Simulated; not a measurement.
# Li3Y: band-structure calculation

System: Li3Y (Fm-3m, 4 atoms in the cell).
Method: DFT PBE, scalar-relativistic, plane waves, PAW, no spin polarisation.

The structure was made by a generator, so it may or may not be a known phase.

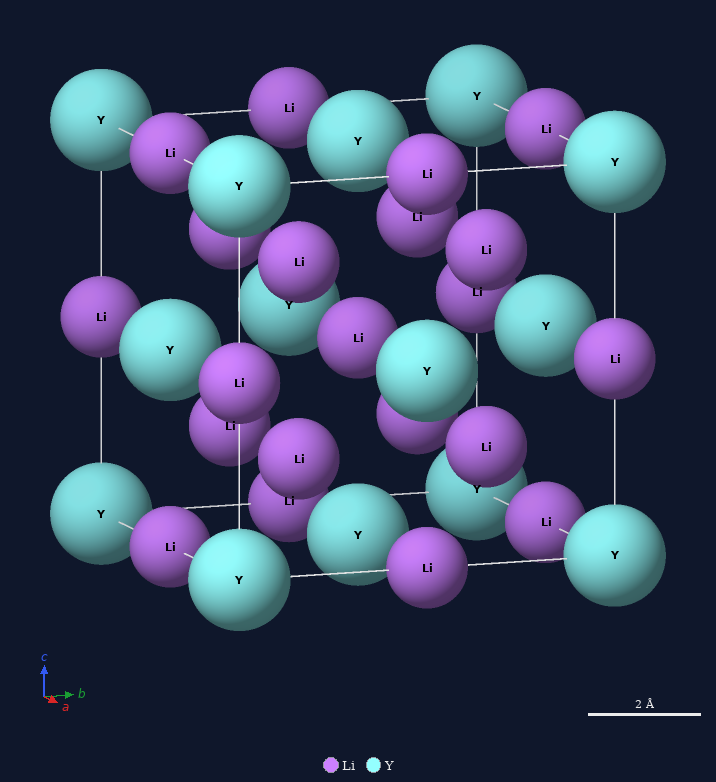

**Figure 1.** The input geometry (spheres-only view of the cell 4 times as large as that of the calculation, set on its symmetry axes, seen slightly off an axis). An atom can appear more than once, as a periodic image.

Key numbers:

| quantity | value |
| --- | --- |
| outcome | converged |
| space group (tolerance 0.01 Å) | Fm-3m (225) |
| electrons treated | 20 |
| free energy | −4461.9442 eV |
| Fermi energy | 3.917 eV |
| gap on the k-point mesh | none (metallic) |
| pressure | 0.03 GPa |
| largest force (length of the vector) | under 0.001 eV/Å |
| hardware | 1 thread of Intel Xeon @ 2.70GHz, 189 GiB of memory available, shared host |
| wall time | 36 s |
| peak memory | 0.45 GiB |

The input:
```yaml
crystal:
  lattice:
    - [0.0, 3.5913987145, 3.5913987145]
    - [3.5913987145, 0.0, 3.5913987145]
    - [3.5913987145, 3.5913987145, 0.0]
  atoms:
    - { symbol: Li, position: [0.5, 0.5, 0.5] }
    - { symbol: Li, position: [0.25, 0.25, 0.25] }
    - { symbol: Li, position: [0.75, 0.75, 0.75] }
    - { symbol: "Y", position: [0.0, 0.0, 0.0] }
basis:
  ecutwfc: 420
kpoints:
  mp_grid: { grid: [12, 12, 12] }
  band_path:
    path:
      - [[0.0, 0.0, 0.0], [0.5, 0.0, 0.5], [0.625, 0.25, 0.625]]
      - [[0.375, 0.375, 0.75], [0.0, 0.0, 0.0], [0.5, 0.5, 0.5], [0.5, 0.25, 0.75], [0.5, 0.0, 0.5]]
    npoints: 14
hamiltonian:
  xc: pbe
scf:
  occupations: { method: gaussian, width: 0.1 }
  n_extra_bands: 10
output:
  forces: true
  stress: true
  eigenvalues: true
  populations: true
  dos: { projected: true, de: 0.02, nscf_kmesh: { grid: [15, 15, 15] } }
  bader: true
  write_density: true
  write_potential: true
  elf: true
  volumetric_format: npy
```

Run as:
```bash
dft run input.yaml --threads 1 --pin off --max-ram 2560MiB --backend cpu --events-out ev --progress --plain --runs-dir out
```

Log:
```
scf.n_extra_bands = 10 over 10 filled bands (N_el = 20.0): the run solves 20 bands
Engine: dft, x86_64-unknown-linux-gnu
Pseudopotentials: kind: paw
Pseudopotential: Li, paw, valence charge 3, recommended cutoff 420 eV (normal), Li.paw
Pseudopotential: Y, paw, valence charge 11, recommended cutoff 420 eV (normal), Y.paw
Functional definition: PBE
  parameter kappa = 0.804
  parameter beta = 0.06672455060314922
  exchange = pbe_x(kappa = kappa, mu = beta*pi^2/3)
  correlation = pbe_c(beta = beta)
Crystal: 4 atoms, lattice volume = 92.645 Å³
Basis set: ecut = 420 eV, 1837 PW (Γ), exchange–correlation on 72×72×72 points (8 copies of the dense FFT grid, shifted against one another)
Bands: 20, of which v1, the nominal top of the filled ones, is band 10 counted from 1 (9 counted from 0)
Symmetry: 48 space group operations
Space group: Fm-3m (ITA 225), of the structure as read, at distance tolerance 4.5e-5 Å
k-points: 72 of 1728
Non-local potential: Li, projectors of the file, l = 0: 3, l = 1: 2, l = 2: 1
Non-local potential: Y, projectors of the file, l = 0: 3, l = 1: 2, l = 2: 2, l = 3: 1
PAW form: soft (Blöchl's): semilocal exchange-correlation on the pseudo side does not see the compensation charge
PAW one-centre angular grid: Li, 110 points (default); XC on 64 Gauss nodes
PAW one-centre angular grid: Y, 590 points (default); XC on 64 Gauss nodes
Initial density: superposition of atomic densities (neutral atoms: chi_scale 0, normalization atom), corrected by the library's trained network
Initial wavefunctions: pseudopotential atomic-orbital guess
Functional: x = pbe(κ = 0.804, μ = 0.2195149727645171), c = pbe(β = 0.06672455060314922)
SCF iter   1: F=—  HF=-4461.944155 eV  |F-HF|=—  |Δ(HF+E_count)|=         —  Δρ=1.60e-3  dr2=1.97e-3  ethr=1.77e-3  ⟨swp⟩=5.1  Hψ=6613  notcnv=0  defer=28
preconditioner: auto → Kerker (q_TF=auto, 2.113 Å⁻¹)  [metal: Δε(μ)=0.004 eV  Ē_g=4.884 eV  σ=0.100 eV  W_gap=0.02  n_scr=14 (ndim 8)  ℏωp=9.4 eV  f_vac=0.000  D(μ)=4.93/eV (n_scr^D=58)]
SCF iter   2: F=—  HF=-4461.943954 eV  |F-HF|=—  |Δ(HF+E_count)|=   2.01e-4  Δρ=1.00e-3  dr2=9.36e-4  ethr=9.85e-6  ⟨swp⟩=2.0  Hψ=2232  notcnv=0  defer=37
SCF iter   3: F=—  HF=-4461.944188 eV  |F-HF|=—  |Δ(HF+E_count)|=   2.34e-4  Δρ=2.54e-4  dr2=8.95e-5  ethr=4.68e-6  ⟨swp⟩=2.2  Hψ=1509  notcnv=0  defer=37
SCF iter   4: F=—  HF=-4461.944169 eV  |F-HF|=—  |Δ(HF+E_count)|=   1.91e-5  Δρ=1.21e-4  dr2=2.15e-5  ethr=4.47e-7  ⟨swp⟩=2.2  Hψ=1504  notcnv=0  defer=37
SCF iter   5: F=—  HF=-4461.944161 eV  |F-HF|=—  |Δ(HF+E_count)|=   7.64e-6  Δρ=2.94e-5  dr2=1.47e-6  ethr=1.07e-7  ⟨swp⟩=3.0  Hψ=1779  notcnv=0  defer=37
SCF iter   6: F=-4461.944161 eV  HF=-4461.944161 eV  |F-HF|=1.04e-8  |Δ(HF+E_count)|=   2.54e-7  Δρ=6.48e-6  dr2=3.28e-8  ethr=5.00e-10  ⟨swp⟩=9.8  Hψ=7981  notcnv=0
SCF 1 converged in 6 iterations: F = -4461.944161 eV  dr2 = 3.28e-8
  greatest PAW one-centre occupation: 1.000 electrons in one spin orbital (limit 2), on the Li atom at site 2 (counted from 0), in its partial waves of l = 0
NSCF: frozen V_eff on 86 k-points
NSCF: frozen V_eff on 120 k-points
SCF converged after 6 iterations
Free energy (F): -4461.944161 eV
Harris-Foulkes:  -4461.944161 eV  (|F-HF|=1.04e-8)
Internal energy: -4461.919469 eV  (E = F + TS)
E sigma→0 (E₀):  -4461.931815 eV
Entropy (-TS):   -0.024692 eV (-6.173 meV/atom)
Fermi energy:    3.916988 eV
--- Per-component energies (eV) ---
  E_band       = -431.747229
  E_kinetic    = 367.264535
  E_local      = -1141.636217  (includes V_loc(G=0)·N_el)
  E_nonlocal   = -49.635381
  E_hartree    = 359.841554
  E_xc         = -202.422368
  E_vxc        = -236.423524  (∫ρ·V_xc dr)
  E_paw        = -2888.364536  (= ΣΔE_a)
  E_vpaw       = -90.995856  (= ΣTr[D̂ρ^β])
  E_aug_tail   = 0.000026  (compensation charges beyond the density's cutoff)
  E_ewald      = -906.967083
  E_smearing   = -0.024692  (= −TS)
  E_closure    = -0.000000  (closes the sum)
  Σ components = -4461.944161   (vs F -4461.944161, Δ=0.00e0)
--- Forces (eV/Å), atoms counted from 1 ---
  atom   1  Li     0.00000000    -0.00000000     0.00000000
  atom   2  Li    -0.00000000     0.00000000     0.00000000
  atom   3  Li    -0.00000000     0.00000000     0.00000000
  atom   4  Y     -0.00000000     0.00000000    -0.00000000
  max |Σ_I F_I| component: 5.78e-19 eV/Å
--- Stress (GPa, compression-positive) ---
        0.034592       0.000000       0.000000
        0.000000       0.034592       0.000000
       -0.000000      -0.000000       0.034592
  P = ⅓ Tr σ = 0.0346 GPa (0.346 kbar)
--- Band table (eV; the first three rows and the last of 72) ---
  k-point 0: bands = ["-42.0031", "-41.9995", "-41.8515", "-39.5669", "-19.5212", "-19.5212", "-19.5212", "0.0220", "3.9888", "3.9888", "3.9888", "5.4079", "5.4079", "7.5342", "7.5342", "7.5342", "9.9267", "9.9267", "9.9267", "10.4735"]
  k-point 1: bands = ["-42.0030", "-41.9995", "-41.8515", "-39.5669", "-19.5220", "-19.5214", "-19.5214", "0.0794", "3.9244", "4.0143", "4.0143", "5.3230", "5.3230", "7.4459", "7.6978", "7.6978", "9.5112", "9.7256", "9.7256", "10.5445"]
  k-point 2: bands = ["-42.0027", "-41.9997", "-41.8516", "-39.5669", "-19.5241", "-19.5218", "-19.5218", "0.2493", "3.7391", "4.0676", "4.0676", "5.1761", "5.1761", "7.1078", "8.0457", "8.0457", "9.0958", "9.3264", "9.3264", "10.7719"]
  k-point 71: bands = ["-42.0009", "-42.0009", "-41.8519", "-39.5670", "-19.5291", "-19.5291", "-19.5265", "2.7191", "2.7561", "3.2019", "3.2019", "5.4222", "5.4222", "5.7143", "5.8445", "6.9889", "10.5696", "10.8504", "10.8538", "10.8538"]
--- Löwdin populations: 4 sites ---
  site symbol       q [e]
     0     Li      2.7793
     1     Li      2.8802
     2     Li      2.8802
     3      Y     11.0711
  spilling = 0.019451 (of n_electrons = 20.000000)
--- Bader charges: 4 sites ---
  site symbol  charge [e]  shift [e]
     0     Li      0.8131     0.0001
     1     Li      0.7836     0.0004
     2     Li      0.7836     0.0004
     3      Y     -2.3803     0.0008
  estimated error of the sums over rays = 1.2e-4 e
```

File bader_charges.tsv:
```
# site	symbol	x_ang	y_ang	z_ang	partial_charge_e	electrons	volume_ang3	relative_density_drop	shared_charge_e	partial_wave_shift_e
# quadrature_error_electrons = 1.2e-4
0	Li	3.5914	3.5914	3.5914	0.81313	2.18687	4.81	-	0.81313	0.00009
1	Li	1.7957	1.7957	1.7957	0.78358	2.21642	4.71	-	0.78358	0.00038
2	Li	5.3871	5.3871	5.3871	0.78357	2.21643	4.71	-	0.78357	0.00038
3	Y	0.0000	0.0000	0.0000	-2.38028	41.38028	78.42	-	-2.38028	0.00079
```

File populations.tsv:
```
# site	symbol	l	j	q
# orbitals = lowdin
# n_electrons = 20.000000
# spilling = 0.019451
0	Li	0_1S	-	1.972188
0	Li	0_2S	-	0.807149
1	Li	0_1S	-	1.961702
1	Li	0_2S	-	0.918543
2	Li	0_1S	-	1.961702
2	Li	0_2S	-	0.918543
3	Y	0_4S	-	1.970570
3	Y	0_5S	-	0.939318
3	Y	1_4P	-	5.992316
3	Y	2_4D	-	2.168944
```

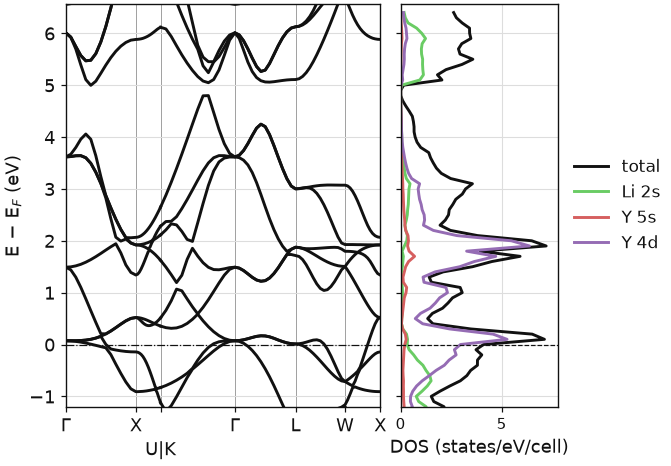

**Figure 2.** Band structure along Γ–X–U|K–Γ–L–W–X and density of states (projected on Löwdin-orthogonalised atomic shells), with energies from the Fermi level. Bands cross the Fermi level: a metal at this level of theory.

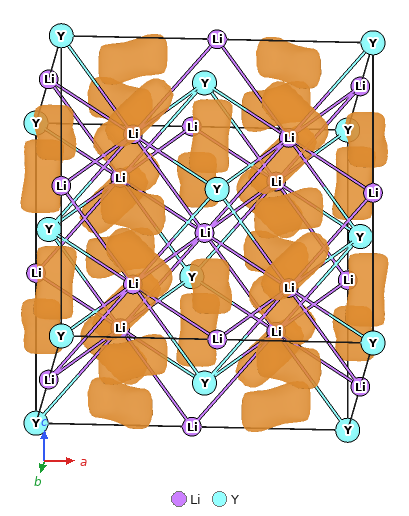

**Figure 3.** Isosurface of the ELF at 0.65 (orange), seen at an oblique angle. Only the valence region is drawn (cores and ρ < 0.01 e/Å³ removed). Sticks mark near contacts. The outline is the cell set on symmetry axes. Values along the shortest contacts: Li–Li (3.11 Å): the ELF is about 0.60 at the midpoint. Li–Y (3.11 Å): the ELF is about 0.15 at the midpoint; no shared electron pair. In a PAW calculation such maps are meaningful between the atoms, not at the nuclei.

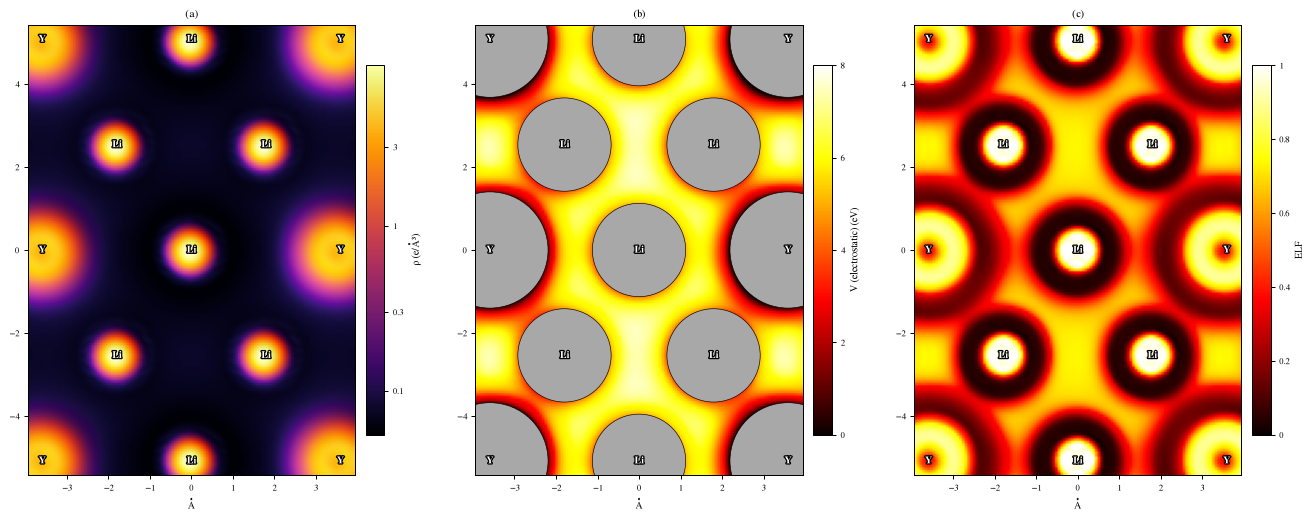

**Figure 4.** (a) valence pseudo-density; (b) electrostatic potential energy of an electron; (c) electron localisation function on the (110) plane of the conventional cell. Grey discs, where drawn, cover atomic cores. The section cuts through Li and Y sites. Li–Li (3.11 Å): ρ is about 0.06 e/Å³ halfway; the ELF is about 0.60 at the midpoint. Li–Y (3.11 Å): ρ at the midpoint is about 0.09 e/Å³, with its minimum of 0.07 e/Å³ about 1.0 Å from Li; the ELF is about 0.15 at the midpoint; no localised pair between them. Away from the nuclei the density in this plane falls to 0.05 e/Å³ at its lowest. The strong features right at Li and Y lie inside the PAW spheres (semicore, d or f shells) and say nothing about bonding. Outside the cores the potential energy rises away from the atoms and is highest about 1.9 Å from the nearest atoms; outside the discs it spans about 7 eV, and its zero is arbitrary.
